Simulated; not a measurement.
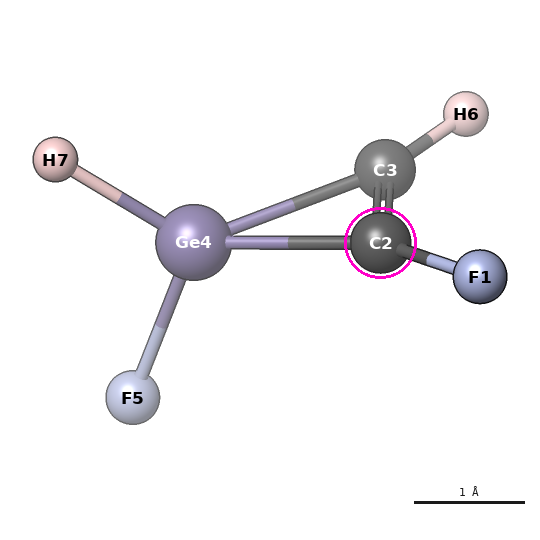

Orthographic view. Depth is shown by fading: the farther an atom, the more it takes the colour of the background. The geometry was computed by an optimisation with PBE0-D4/def2-TZVP. No frequency run is at hand to confirm it as a minimum.

Which atoms are bonded to the circled atom?

The circled atom is C2; it is bonded to F1, C3, Ge4.

Of C2 and C3, which is nearer the viewer?

C2; the bond to C3 points away from the viewer, so it looks shorter than its 1.33 Å.

Which atom is nearest the viewer?

F1, 1.6 Å in front of the mean position.

The PBE0-D4/def2-TZVP relaxation behind this (7 atoms in its input) took 17 s of wall time on 4 threads of Arm Neoverse V2. The host was shared, so the time is rough. The program was a development build.
